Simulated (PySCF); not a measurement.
C₄H₉AlN₂

```xyz
16

C     3.2001    0.9167    0.2982
C     2.5342   -0.2133    0.0774
Al    0.5700   -0.2268    0.1392
N    -0.6153    1.0713    0.4403
C    -1.9410    0.4678    0.5735
C    -1.9679   -0.9013   -0.1370
N    -0.6415   -1.5151   -0.0834
H     2.6808    1.8381    0.5216
H     4.2810    0.9868    0.2707
H     3.1081   -1.1129   -0.1424
H    -0.6284    2.0488    0.6925
H    -2.1971    0.3218    1.6320
H    -2.7119    1.1118    0.1324
H    -2.7155   -1.5395    0.3500
H    -2.2866   -0.7521   -1.1781
H    -0.6765   -2.4933   -0.3308
```

Geometry: GFN2-xTB.

All numbers below come from PySCF 2.14.0, B3LYP/def2-SVPD, SCF density, gas phase.

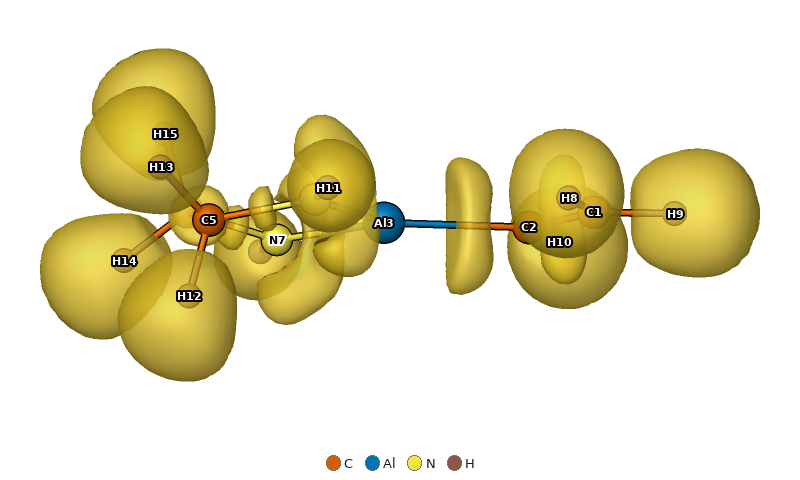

Figure 1. Isosurface of the electron localisation function at 0.85 (yellow), seen from one side. Core shells and regions of very low density are left out.

Identify the bonds, lone pairs and shells in this picture.

The ELF exceeds this value in one region between bonded Al–C atoms (shared pairs), two regions between bonded C–C atoms (shared pairs), two regions between bonded C–N atoms (shared pairs), nine regions around hydrogen nuclei and two lobes of the valence shell of N pointing towards Al. Profiles from the grid: C–C (1.33 Å): the ELF peaks at about 0.95 between the atoms: a multiple bond. C–N (1.46 Å): the ELF peaks at about 0.90 between the atoms (a covalent bond).

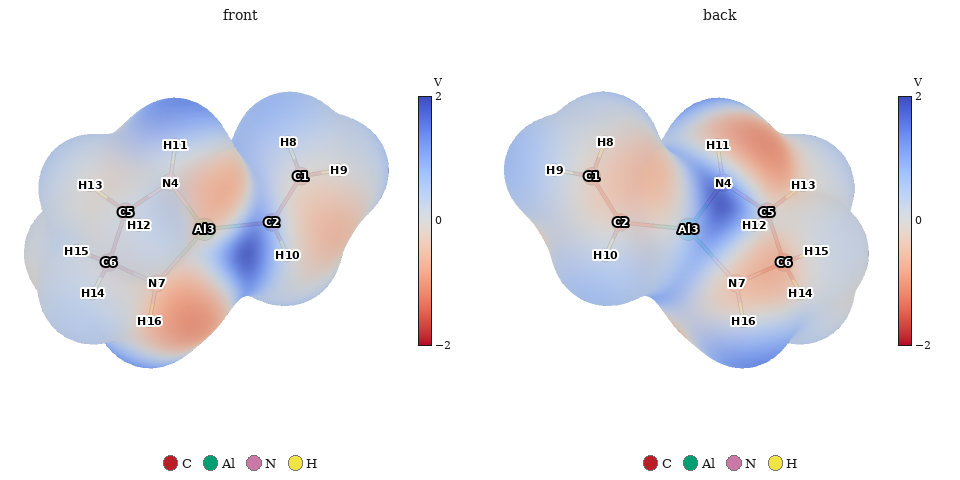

Figure 2. The electrostatic potential painted on the density surface at 0.002 e/bohr³, seen from the front and from behind; the colour scale runs from red (negative) to blue (positive).

Which sites attract a positive test charge, and which a negative one?

A positive charge is drawn to the negative regions and a negative charge to the positive ones. The most negative region (about −1.1 V) lies over N4 and N7, the most positive (about +1.8 V) over Al3.

What dipole moment does the calculation give?

Its dipole moment is 0.17 D.

Cost: the TDDFT B3LYP/def2-SVPD run behind this (16 atoms in its input) took 93 s of wall time on one thread of Intel Xeon at 2.7 GHz, with a peak memory of 0.85 GiB. The host was shared with other jobs, which can slow a run.
